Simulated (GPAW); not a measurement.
# Property calculation of SiN₂H₅

- system: SiN₂H₅, multiplicity 2, SMILES [NH][SiH2]N
- method: BP86/dzp, UKS, dispersion D3(0), scalar-relativistic datasets (GPAW 26.7.0)

The geometry comes from this level: UFF from SMILES.

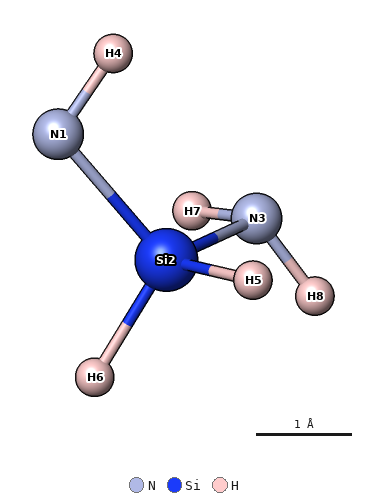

**Figure 1.** The structure as given in the input (ball-and-stick view, seen at a tilt; atoms are numbered from 1 in the order of the input).

**Results in brief**

- outcome: converged
- energy relative to the program's reference atoms: −36.1872 eV
- dispersion energy: −0.003361 hartree
- basis functions: 64
- largest force: 1.116 eV/Å
- dipole moment: 1.49 D
- hardware: 1 thread of Arm Neoverse V1, 24 GiB of memory available, shared host
- wall time: 27 s
- peak memory: 0.88 GiB

**Remarks**

The record of the run, not the program, notes: datasets made with stock radii, not tested.

**Input file (molecule_sp.py)**
```python
import numpy as np
from ase import Atoms
from ase.calculators.mixing import SumCalculator
from ase.io import write
from ase.units import Debye
from dftd3.ase import DFTD3
from gpaw import GPAW, setup_paths
from gpaw.analyse.hirshfeld import HirshfeldPartitioning
from gpaw.atom.configurations import parameters
from gpaw.atom.generator import Generator
from gpaw.utilities.adjust_cell import adjust_cell
from rdkit import Chem
from rdkit.Chem import AllChem

rd = Chem.AddHs(Chem.MolFromSmiles("[NH][SiH2]N"))
AllChem.EmbedMolecule(rd, randomSeed=853)
AllChem.UFFOptimizeMolecule(rd)
atoms = Atoms([a.GetSymbol() for a in rd.GetAtoms()], positions=rd.GetConformer().GetPositions())
write("start.xyz", atoms)
adjust_cell(atoms, 5.0, h=0.2)
atoms.set_initial_magnetic_moments([1.0, 0.0, 0.0, 0.0, 0.0, 0.0, 0.0, 0.0])

for symbol in ["H", "N", "Si"]:
    Generator(symbol, xcname="GGA_X_B88+GGA_C_P86", scalarrel=True, nofiles=True, txt=None).run(**parameters[symbol])
setup_paths.insert(0, ".")

gpaw_calc = GPAW(mode="lcao",
                 legacy_gpaw=True,
                 maxiter=100,
                 xc="GGA_X_B88+GGA_C_P86",
                 basis="dzp",
                 occupations={"name": "fermi-dirac", "width": 0.0, "fixmagmom": True},
                 h=0.2,
                 symmetry="off",
                 txt="molecule.txt")
atoms.calc = SumCalculator([DFTD3(method="BP86", damping="d3zero"), gpaw_calc])

energy = atoms.get_potential_energy()
print(f"Energy = {energy:.5f} eV")
forces = atoms.get_forces()
print("Forces (eV/Ang)")
for symbol, f in zip(atoms.symbols, forces):
    print(f'{symbol:2} {f[0]:9.4f} {f[1]:9.4f} {f[2]:9.4f}')
dipole = gpaw_calc.get_dipole_moment(atoms) / Debye
print(f"Dipole: {np.linalg.norm(dipole):.3f} D")
print("Moments:", gpaw_calc.get_magnetic_moments(atoms).round(3))
hirshfeld = HirshfeldPartitioning(gpaw_calc)
charges = hirshfeld.get_charges()
volumes = hirshfeld.get_effective_volume_ratios()
for symbol, q, v in zip(atoms.symbols, charges, volumes):
    print(f'{symbol:2} charge {q:7.3f}  volume ratio {v:6.3f}')
```

Launched with:
```bash
python3 -u molecule_sp.py | tee molecule_sp.out
```

**What the program printed**
```
Energy = -36.18723 eV
Forces (eV/Ang)
N     0.2482   -0.4627   -0.2059
Si    0.4867    0.8846   -0.4762
N    -0.3478   -0.3882    0.1550
H     0.0084    0.3220    0.1389
H    -0.1226   -0.1894    0.6676
H    -0.2431   -0.5976   -0.3983
H     0.1770   -0.0080    0.2508
H     0.0679    0.2337   -0.1207
Dipole: 1.489 D
Moments: [ 0.319 -0.004  0.012 -0.005  0.013 -0.001 -0.     0.001]
N  charge  -0.195  volume ratio  0.974
Si charge   0.344  volume ratio  0.823
N  charge  -0.271  volume ratio  0.957
H  charge   0.089  volume ratio  0.695
H  charge  -0.072  volume ratio  0.749
H  charge  -0.090  volume ratio  0.763
H  charge   0.097  volume ratio  0.684
H  charge   0.099  volume ratio  0.678
```
